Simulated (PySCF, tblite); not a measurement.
# C₇H₇Br: circular dichroism and optical rotation, excited states

What do calculations give for the circular dichroism and optical rotation, excited states of C₇H₇Br (`CC=C=C=C=C(C)Br`)?

Programs: tblite 0.8.0 and PySCF 2.14.0, with routines of our own; each step states its level. All values are computed. Atoms count from 0.

## 1. The system as given

15 atoms, charge 0, multiplicity 1; geometry from: force field or distance geometry start.

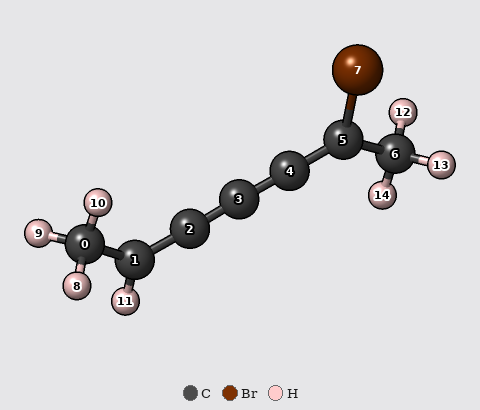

The starting geometry (carbon dark grey, bromine brown, hydrogen pink).

## 2. Relaxing the molecule with GFN2-xTB

The job: settings as JSON, then the geometry in Å.

```
{"job": {"kind": "relax", "xc": "GFN2-xTB", "basis": "xTB"}, "charge": 0, "multiplicity": 1}
C     -3.515600     0.578700     0.236300
C     -2.498500    -0.408400    -0.191200
C     -1.198300    -0.229400    -0.110600
C     -0.022000    -0.044100    -0.059700
C      1.164000     0.122200     0.019700
C      2.444800     0.303600     0.074300
C      3.508700    -0.656600    -0.333000
Br     3.012200     1.947400     0.753600
H     -4.147600     0.155400     1.028100
H     -4.169300     0.834600    -0.608100
H     -3.075400     1.502600     0.613200
H     -2.860600    -1.363200    -0.568100
H      4.130400    -0.236300    -1.111200
H      4.152300    -0.916900     0.518700
H      3.070400    -1.581700    -0.708300
```

Command:

```console
> OMP_NUM_THREADS=1 python excited_run.py task.json out
```

One launch serves the whole session: the jobs run in the order shown.

What it wrote:

```text
step      E/eV     max force
  0    -610.32419    7.642
  1    -610.26136    9.815
  2    -610.82585    1.209
  3    -610.88501    0.863
  4    -610.93059    1.214
  5    -610.96890    0.847
  6    -610.99021    0.461
  7    -611.02383    0.619
  8    -611.06293    1.073
  9    -611.10985    1.258
 10    -611.17701    0.850
 11    -611.30295    0.857
 12    -611.37362    1.171
 13    -611.51831    0.968
 14    -611.58503    0.717
 15    -611.66223    0.623
 16    -611.72816    0.904
 17    -611.81994    0.881
 18    -611.90005    0.842
 19    -611.96288    0.897
 20    -612.04523    0.901
 21    -612.12951    0.885
 22    -612.21146    1.121
 23    -612.26105    0.806
 24    -612.30701    0.505
 25    -612.32671    0.438
 26    -612.34738    0.337
 27    -612.36079    0.284
 28    -612.37049    0.215
 29    -612.37854    0.227
 30    -612.38788    0.336
 31    -612.40032    0.286
 32    -612.41149    0.272
 33    -612.42129    0.249
 34    -612.43075    0.268
 35    -612.44070    0.252
 36    -612.44978    0.223
 37    -612.45714    0.213
 38    -612.46447    0.233
 39    -612.47382    0.241
 40    -612.48481    0.251
 41    -612.49272    0.222
 42    -612.49680    0.186
 43    -612.49889    0.119
 44    -612.50106    0.115
 45    -612.50336    0.100
 46    -612.50503    0.139
 47    -612.50637    0.136
 48    -612.50791    0.129
 49    -612.51041    0.139
 50    -612.51426    0.154
 51    -612.51916    0.165
 52    -612.52392    0.206
 53    -612.52858    0.200
 54    -612.53341    0.172
 55    -612.53791    0.187
 56    -612.54168    0.139
 57    -612.54474    0.132
 58    -612.54725    0.138
 59    -612.54960    0.142
 60    -612.55177    0.118
 61    -612.55386    0.098
 62    -612.55625    0.143
 63    -612.55860    0.114
 64    -612.56073    0.128
 65    -612.56263    0.115
 66    -612.56459    0.103
 67    -612.56653    0.108
 68    -612.56821    0.114
 69    -612.56960    0.119
 70    -612.57081    0.096
 71    -612.57199    0.080
 72    -612.57304    0.078
 73    -612.57379    0.058
 74    -612.57427    0.055
 75    -612.57458    0.053
 76    -612.57484    0.041
 77    -612.57505    0.037
 78    -612.57520    0.032
 79    -612.57530    0.029
 80    -612.57537    0.024
 81    -612.57543    0.017
 82    -612.57548    0.014
 83    -612.57552    0.016
 84    -612.57556    0.018
 85    -612.57562    0.021
 86    -612.57568    0.019
 87    -612.57573    0.016
 88    -612.57576    0.014
 89    -612.57580    0.018
 90    -612.57584    0.018
 91    -612.57589    0.017
 92    -612.57595    0.021
 93    -612.57601    0.023
 94    -612.57611    0.030
 95    -612.57626    0.030
 96    -612.57650    0.039
 97    -612.57678    0.045
 98    -612.57710    0.050
 99    -612.57739    0.057
100    -612.57761    0.039
101    -612.57772    0.017
102    -612.57776    0.014
103    -612.57777    0.019
104    -612.57781    0.016
105    -612.57783    0.010
106    -612.57785    0.008
```

Step by step: (not every step is listed) (the energy doesn't fall at every step)

```
step  energy from step 0 (eV)  largest force (eV/Å)
   0                   0.0000                7.6420
   1                   0.0628                9.8151
   2                  -0.5017                1.2094
   3                  -0.5608                0.8635
   4                  -0.6064                1.2143
   5                  -0.6447                0.8468
   6                  -0.6660                0.4614
   7                  -0.6996                0.6191
   8                  -0.7387                1.0726
  17                  -1.4957                0.8813
  26                  -2.0232                0.3366
  35                  -2.1165                0.2520
  44                  -2.1769                0.1152
  53                  -2.2044                0.2004
  62                  -2.2321                0.1428
  71                  -2.2478                0.0801
  80                  -2.2512                0.0238
  89                  -2.2516                0.0180
  98                  -2.2529                0.0496
 101                  -2.2535                0.0168
 102                  -2.2536                0.0139
 103                  -2.2536                0.0186
 104                  -2.2536                0.0158
 105                  -2.2536                0.0105
 106                  -2.2537                0.0081
```

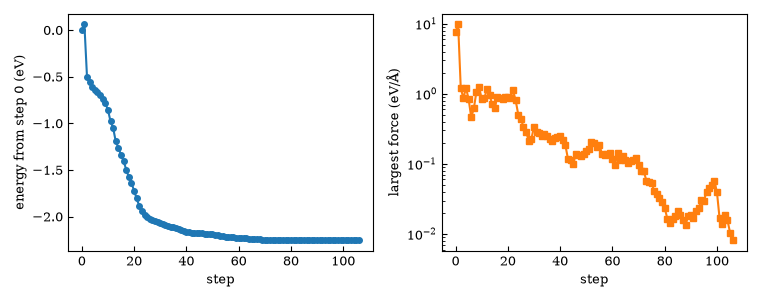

Energy and force, step by step.

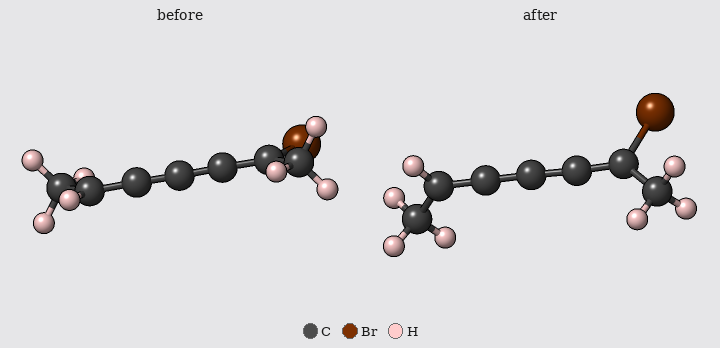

Before and after, at one scale.

Distances of close pairs at the start and the end, largest changes first:

```csv
bond,before (Å),after (Å),change (Å)
C5–Br7,1.867,1.952,+0.085
C2–C3,1.192,1.269,+0.077
C3–C4,1.200,1.271,+0.071
C0–C1,1.480,1.494,+0.014
C6–H12,1.081,1.091,+0.009
C6–H13,1.099,1.091,-0.008
C1–C2,1.315,1.307,-0.008
C0–H8,1.098,1.090,-0.008
```

The next job starts from the end point, and lists it.

## 3. Vibrational analysis with GFN2-xTB

The job: settings as JSON, then the geometry in Å.

```
{"job": {"kind": "ir", "xc": "GFN2-xTB", "basis": "xTB"}, "charge": 0, "multiplicity": 1}
C     -3.540160     0.586002    -0.220064
C     -2.598015    -0.408332     0.376862
C     -1.296282    -0.293007     0.363355
C     -0.034651    -0.157786     0.353679
C      1.231786    -0.065129     0.298466
C      2.525506     0.075574     0.322227
C      3.507455    -0.399113    -0.689963
Br     3.337372     1.005205     1.834369
H     -4.213443     0.966222     0.548296
H     -4.149318     0.104504    -0.985361
H     -3.002045     1.418872    -0.664892
H     -3.051549    -1.275155     0.843761
H      4.063954     0.444051    -1.100770
H      4.224114    -1.079712    -0.229083
H      2.990863    -0.914208    -1.497278
```

What it wrote:

```text
mode    cm-1     km/mol
  1      47.8      0.54
  2      69.6      0.90
  3     120.4      1.22
  4     127.4      0.29
  5     141.0      0.13
  6     164.1      0.20
  7     211.7      0.32
  8     249.6      1.59
  9     331.1      0.10
 10     340.9      8.06
 11     398.4      0.08
 12     420.2      0.42
 13     463.3      1.21
 14     509.3      5.31
 15     727.7     29.17
 16     731.9     11.58
 17     963.2     49.16
 18    1013.0      2.71
 19    1023.9      2.74
 20    1059.4     47.66
 21    1064.1     29.75
 22    1130.6      4.27
 23    1258.7      6.79
 24    1390.5      2.03
 25    1394.4     11.06
 26    1456.5     10.62
 27    1462.9     26.68
 28    1468.8      5.24
 29    1472.5     10.48
 30    1550.1     45.08
 31    1972.7     44.32
 32    2156.5      9.16
 33    2992.3      9.05
 34    2993.3     21.91
 35    3007.8     47.97
 36    3008.4     25.21
 37    3014.7     25.14
 38    3036.0     10.87
 39    3052.5     28.38
```

The strongest bands and the atoms that carry them (share of the mass-weighted mode):

| cm⁻¹ | km/mol | atoms |
| --- | --- | --- |
| 728 | 29.2 | C5 34 %, C1 22 % |
| 963 | 49.2 | C0 19 %, H8 11 %, H9 11 %, C6 11 % |
| 1059 | 47.7 | H14 29 %, C6 14 % |
| 1064 | 29.8 | C5 21 %, C6 15 %, H14 13 %, H10 13 % |
| 1550 | 45.1 | C1 30 %, C5 29 %, C3 22 % |
| 1973 | 44.3 | C4 40 %, C2 34 %, C5 14 %, C1 12 % |
| 3008 | 48.0 | H13 48 %, H12 43 % |
| 3052 | 28.4 | H10 91 % |

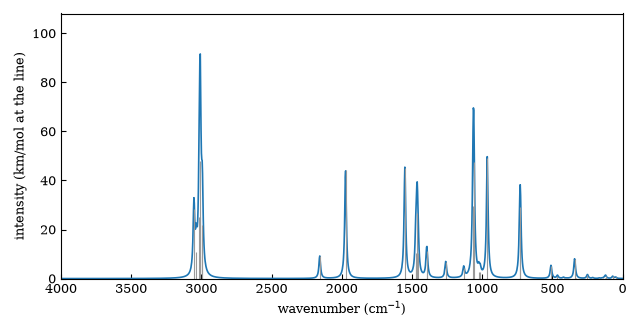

The infrared spectrum from these modes, unscaled. Lines are broadened to a width of 14 cm⁻¹ (Lorentzian).

## 4. Circular dichroism and optical rotation: TDDFT BHandHLYP/def2-SVPD

Settings changed since step 3:

```diff
@@ -1,2 +1,2 @@
-{"job": {"kind": "ir", "xc": "GFN2-xTB", "basis": "xTB"}, "charge": 0, "multiplicity": 1}
+{"job": {"kind": "ecd", "xc": "BHandHLYP", "basis": "def2-SVPD", "nstates": 16}, "charge": 0, "multiplicity": 1}
 C     -3.540160     0.586002    -0.220064
```

Method: TDDFT BHandHLYP/def2-SVPD circular dichroism and optical rotation, one conformer, gas phase.

What it wrote:

```text
coarse grid: 60896 points
cycle   1  E = -2844.2645686248  dE =  2.753e-01  |g| = 3.448e-01  |ddm| = 2.328e+01
cycle   2  E = -2844.2721837994  dE = -7.615e-03  |g| = 3.647e-01  |ddm| = 3.117e+00
cycle   3  E = -2844.3036081847  dE = -3.142e-02  |g| = 9.912e-02  |ddm| = 1.696e+00
cycle   4  E = -2844.3060734493  dE = -2.465e-03  |g| = 4.575e-02  |ddm| = 5.553e-01
cycle   5  E = -2844.3066603521  dE = -5.869e-04  |g| = 1.390e-02  |ddm| = 1.660e-01
cycle   6  E = -2844.3067105641  dE = -5.021e-05  |g| = 4.024e-03  |ddm| = 5.433e-02
cycle   7  E = -2844.3067158186  dE = -5.254e-06  |g| = 1.319e-03  |ddm| = 1.898e-02
final grid: 129136 points
cycle   8  E = -2844.3066940758  dE =  4.068e-08  |g| = 1.638e-03  |ddm| = 1.504e-02
cycle   9  E = -2844.3066932053  dE =  8.705e-07  |g| = 2.438e-03  |ddm| = 1.196e-02
cycle  10  E = -2844.3066948760  dE = -1.671e-06  |g| = 1.161e-04  |ddm| = 7.185e-03
cycle  11  E = -2844.3066948801  dE = -4.036e-09  |g| = 7.342e-05  |ddm| = 7.650e-04
cycle  12  E = -2844.3066948820  dE = -1.900e-09  |g| = 3.114e-05  |ddm| = 4.720e-04
cycle  13  E = -2844.3066948822  dE = -2.610e-10  |g| = 7.905e-06  |ddm| = 1.597e-04
converged SCF energy = -2844.3066948822

Singlet excitations and rotatory strengths (1e-40 esu^2 cm^2)
state   eV       nm     f(len)   f(vel)    R(len)    R(vel)   main configurations
  1   3.4005   364.6  0.00000  0.00005    -0.068    -0.064   H->L 0.96
  2   4.0957   302.7  0.00001  0.00003     0.384     0.430   H-1->L+1 0.96
  3   4.6500   266.6  0.02771  0.02798     4.864     4.715   H-1->L 0.59, H->L+1 0.39
  4   5.5914   221.7  0.00022  0.00058     4.553     4.416   H-3->L 0.46, H->L+3 0.27
  5   5.6622   219.0  1.80008  1.77481    39.247    39.604   H->L+1 0.46, H-1->L 0.26, H-2->L 0.18
  6   5.7895   214.2  0.71572  0.69530     8.220     9.010   H-2->L 0.66, H->L+1 0.11, H-1->L 0.10
  7   6.4175   193.2  0.01639  0.01705    -6.874    -6.966   H->L+2 0.65, H->L+3 0.15, H->L+4 0.09
  8   6.4742   191.5  0.00035  0.00055    -0.780    -0.867   H-3->L 0.40, H->L+3 0.24, H->L+2 0.21
  9   6.6128   187.5  0.00636  0.00609    19.171    18.277   H-2->L+1 0.46, H-1->L+2 0.32, H-1->L+3 0.13
 10   6.6297   187.0  0.00678  0.00646    -7.368    -6.775   H-2->L+1 0.48, H-1->L+2 0.32, H-1->L+3 0.13
 11   6.9247   179.0  0.06919  0.06956    -0.158     0.465   H-3->L+1 0.39, H-1->L+3 0.26, H-1->L+2 0.12
 12   6.9665   178.0  0.00020  0.00030    -1.337    -1.292   H-5->L 0.67
 13   7.1180   174.2  0.00253  0.00287     3.074     3.143   H-4->L+1 0.70
 14   7.1426   173.6  0.00646  0.00612     4.690     3.604   H->L+4 0.64, H->L+3 0.17
 15   7.3029   169.8  0.23192  0.22852     7.933     6.405   H-3->L+1 0.39, H-1->L+3 0.34, H-1->L+2 0.11
 16   7.3788   168.0  0.11163  0.10986   -50.730   -48.779   H-1->L+4 0.65, H-3->L+1 0.11

Specific rotation (deg / (dm g/mL))
    nm     length   length(OI)   velocity    alpha(len)  alpha(vel)
  633.0     206.39     208.43     208.65      149.786    148.939
  589.3     246.87     249.31     249.57      151.528    150.661
  546.0     300.97     303.95     304.25      153.776    152.882
  436.0     573.00     578.65     579.28      164.007    162.991
  405.0     726.12     733.19     734.32      169.236    168.160
```

Run time: 2.1 min. Hardware: 1 thread of Arm Neoverse V1, shared host; peak memory 1 GiB.

Warnings kept with the result: wavelengths within 0.3 eV of the first excitation or beyond it are left out.

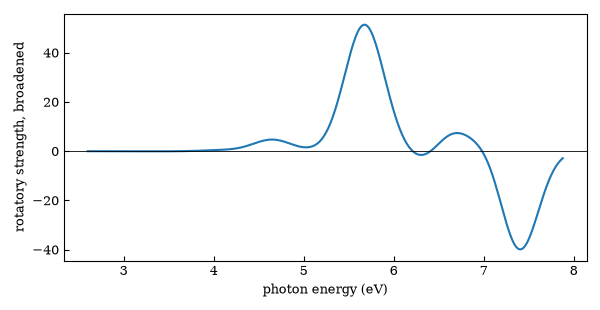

Circular dichroism: velocity-form rotatory strengths under Gaussians of 0.3 eV half-width at 1/e.

## 5. Excited states: TDA CAM-B3LYP/def2-SVP

Settings changed since step 4:

```diff
@@ -1,2 +1,2 @@
-{"job": {"kind": "ecd", "xc": "BHandHLYP", "basis": "def2-SVPD", "nstates": 16}, "charge": 0, "multiplicity": 1}
+{"job": {"kind": "states", "xc": "CAM-B3LYP", "basis": "def2-SVP", "tda": true, "soc": true, "nstates": 8, "ntriplets": 4, "nquad": 4}, "charge": 0, "multiplicity": 1}
 C     -3.540160     0.586002    -0.220064
```

With the program's defaults for keys left out, this is: TDA CAM-B3LYP/def2-SVP excited states, vertical, gas phase, spin-orbit mean-field couplings.

What it wrote:

```text
coarse grid: 60896 points
cycle   1  E = -2844.3988556454  dE =  2.277e-01  |g| = 3.438e-01  |ddm| = 4.738e+00
cycle   2  E = -2844.3969639434  dE =  1.892e-03  |g| = 4.038e-01  |ddm| = 8.631e-01
cycle   3  E = -2844.4361257034  dE = -3.916e-02  |g| = 8.357e-02  |ddm| = 4.754e-01
cycle   4  E = -2844.4378668142  dE = -1.741e-03  |g| = 3.833e-02  |ddm| = 1.285e-01
cycle   5  E = -2844.4382758339  dE = -4.090e-04  |g| = 1.360e-02  |ddm| = 5.229e-02
cycle   6  E = -2844.4383249999  dE = -4.917e-05  |g| = 4.170e-03  |ddm| = 1.880e-02
cycle   7  E = -2844.4383309244  dE = -5.925e-06  |g| = 1.321e-03  |ddm| = 6.066e-03
final grid: 129136 points
cycle   8  E = -2844.4382990322  dE = -9.944e-08  |g| = 1.630e-03  |ddm| = 3.937e-03
cycle   9  E = -2844.4382981720  dE =  8.602e-07  |g| = 2.472e-03  |ddm| = 3.875e-03
cycle  10  E = -2844.4382998376  dE = -1.666e-06  |g| = 9.779e-05  |ddm| = 2.337e-03
cycle  11  E = -2844.4382998425  dE = -4.927e-09  |g| = 8.440e-05  |ddm| = 2.533e-04
cycle  12  E = -2844.4382998452  dE = -2.648e-09  |g| = 2.962e-05  |ddm| = 1.746e-04
cycle  13  E = -2844.4382998455  dE = -2.706e-10  |g| = 6.826e-06  |ddm| = 4.710e-05
converged SCF energy = -2844.4382998455

Singlet excitations
state   eV       nm        f     d(h-e)  d(exc)  Lambda  PR(NTO)  |dmu|/D   mu/D   main configurations
  1   3.4208   362.4   0.00006   0.637   3.410   0.570   1.054    1.698    1.674   H->L 0.95
  2   4.1198   300.9   0.00001   0.745   3.282   0.499   1.042    1.943    3.928   H-1->L+1 0.96
  3   4.8566   255.3   0.01109   0.136   3.622   0.822   2.041    0.337    2.548   H-1->L 0.52, H->L+1 0.43
  4   5.6351   220.0   0.00043   0.721   2.985   0.506   1.672    2.061    0.616   H-3->L 0.59, H->L+2 0.31
  5   5.6779   218.4   0.02167   2.060   3.655   0.443   1.068                     H-2->L 0.84, H-2->L+2 0.12
  6   6.2193   199.4   2.69702   0.957   3.541   0.761   2.053                     H->L+1 0.40, H-1->L 0.33, H-3->L+1 0.17
  7   6.3098   196.5   0.00007   2.809   3.932   0.236   1.013                     H-2->L+1 0.97
  8   6.6043   187.7   0.00100   0.344   4.061   0.524   1.862                     H->L+2 0.60, H-3->L 0.32

Triplet excitations (Tamm-Dancoff)
state   eV     d(h-e)  d(exc)  Lambda  PR(NTO)   main configurations
  1   2.7354   0.103   3.084   0.814   1.460   H-1->L 0.77, H->L+1 0.15
  2   2.9787   0.136   3.056   0.813   1.439   H->L+1 0.78, H-1->L 0.16
  3   3.1208   0.600   3.390   0.571   1.039   H->L 0.96
  4   3.8537   0.779   3.262   0.497   1.020   H-1->L+1 0.97
S1 - T1 = 0.6855 eV

Spin-orbit couplings |<S|Hso|T>| (cm-1)
             T1       T2       T3       T4
S0       56.467   30.395  315.096   39.099
S1      131.429   39.455    2.494    0.547
S2       63.974   58.664    0.629    2.734
S3       16.425    4.536  160.225  164.541
S4      188.092   45.676   25.685    5.774
S5      221.787   90.682  423.813   39.734
S6       29.791   14.122   25.046  165.807
S7      118.574  288.853   22.043  283.206
S8      122.050  132.688   48.050   26.539
T1 sublevels (cm-1): 0.000 1.766 3.543   radiative rates (1/s): 6.22 7.74 0.0254
```

Run time: 33 s. Hardware: 1 thread of Arm Neoverse V1, shared host; peak memory 0.8 GiB.

In short:

```
  quantity    value
S1 less T1  0.69 eV
```

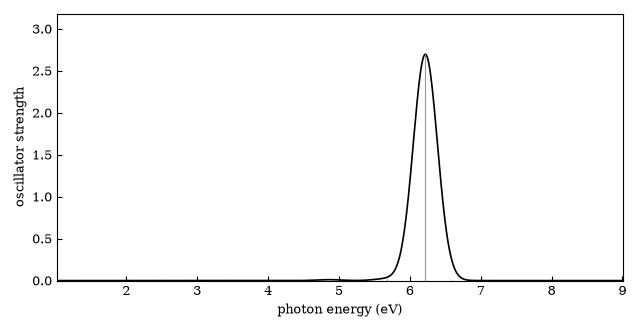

Absorption lines of the singlets. Lines are broadened to a width of 0.40 eV (Gaussian).

## 6. Excited states: TDA CAM-B3LYP/pcseg-1

Settings changed since step 5:

```diff
@@ -1,2 +1,2 @@
-{"job": {"kind": "states", "xc": "CAM-B3LYP", "basis": "def2-SVP", "tda": true, "soc": true, "nstates": 8, "ntriplets": 4, "nquad": 4}, "charge": 0, "multiplicity": 1}
+{"job": {"kind": "states", "xc": "CAM-B3LYP", "basis": "pcseg-1", "tda": true, "soc": true, "nstates": 4, "ntriplets": 4, "nquad": 4}, "charge": 0, "multiplicity": 1}
 C     -3.540160     0.586002    -0.220064
```

Level: TDA CAM-B3LYP/pcseg-1 excited states, vertical, gas phase, spin-orbit mean-field couplings.

What it wrote:

```text
coarse grid: 60896 points
cycle   1  E = -2844.5684183657  dE =  2.503e-01  |g| = 3.318e-01  |ddm| = 4.889e+00
cycle   2  E = -2844.5641049613  dE =  4.313e-03  |g| = 4.125e-01  |ddm| = 9.903e-01
cycle   3  E = -2844.6050375243  dE = -4.093e-02  |g| = 7.412e-02  |ddm| = 4.753e-01
cycle   4  E = -2844.6063435403  dE = -1.306e-03  |g| = 4.134e-02  |ddm| = 1.395e-01
cycle   5  E = -2844.6068231843  dE = -4.796e-04  |g| = 1.227e-02  |ddm| = 5.652e-02
cycle   6  E = -2844.6068638096  dE = -4.063e-05  |g| = 3.512e-03  |ddm| = 1.812e-02
cycle   7  E = -2844.6068686892  dE = -4.880e-06  |g| = 1.460e-03  |ddm| = 7.191e-03
final grid: 129136 points
cycle   8  E = -2844.6068294603  dE =  1.449e-07  |g| = 1.893e-03  |ddm| = 4.715e-03
cycle   9  E = -2844.6068282641  dE =  1.196e-06  |g| = 2.865e-03  |ddm| = 4.583e-03
cycle  10  E = -2844.6068305114  dE = -2.247e-06  |g| = 1.290e-04  |ddm| = 2.813e-03
cycle  11  E = -2844.6068305173  dE = -5.924e-09  |g| = 7.497e-05  |ddm| = 2.465e-04
cycle  12  E = -2844.6068305195  dE = -2.184e-09  |g| = 3.333e-05  |ddm| = 1.759e-04
cycle  13  E = -2844.6068305199  dE = -3.970e-10  |g| = 1.185e-05  |ddm| = 8.648e-05
converged SCF energy = -2844.6068305199

Singlet excitations
state   eV       nm        f     d(h-e)  d(exc)  Lambda  PR(NTO)  |dmu|/D   mu/D   main configurations
  1   3.3989   364.8   0.00004   0.632   3.435   0.571   1.050    1.696    1.758   H->L 0.96
  2   4.1161   301.2   0.00001   0.744   3.312   0.501   1.039    1.936    3.995   H-1->L+1 0.96
  3   4.8228   257.1   0.01239   0.144   3.650   0.820   2.037    0.355    2.654   H-1->L 0.53, H->L+1 0.43
  4   5.6026   221.3   0.00019   0.682   2.989   0.503   1.705    1.949    0.721   H-3->L 0.57, H->L+2 0.32

Triplet excitations (Tamm-Dancoff)
state   eV     d(h-e)  d(exc)  Lambda  PR(NTO)   main configurations
  1   2.7469   0.110   3.119   0.812   1.419   H-1->L 0.79, H->L+1 0.14
  2   2.9902   0.142   3.083   0.810   1.400   H->L+1 0.79, H-1->L 0.14
  3   3.1029   0.591   3.414   0.572   1.038   H->L 0.97
  4   3.8577   0.776   3.292   0.499   1.019   H-1->L+1 0.97
S1 - T1 = 0.6520 eV

Spin-orbit couplings |<S|Hso|T>| (cm-1)
             T1       T2       T3       T4
S0       62.505   31.989  335.248   43.755
S1      139.706   44.046    2.797    0.585
S2       68.116   64.542    0.708    2.851
S3       17.387    4.663  171.160  173.555
S4      198.877   46.558   28.472    6.064
T1 sublevels (cm-1): 0.000 3.946 3.956   radiative rates (1/s): 8.84 24.8 1.78
```

It took 28 s on 1 thread of Arm Neoverse V1, shared host; peak memory 0.8 GiB.

In short:

```
  quantity    value
S1 less T1  0.65 eV
```

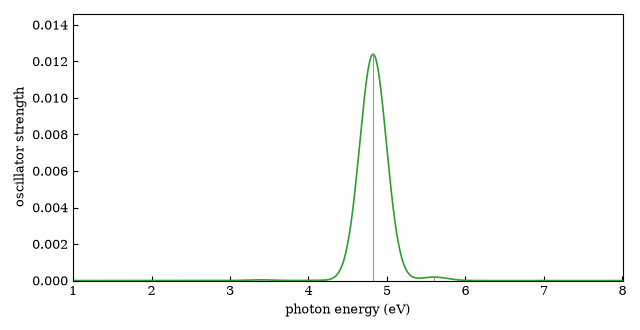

Absorption lines of the singlets. Lines are broadened to a width of 0.40 eV (Gaussian).

(Part 1 of 2 ends here.)
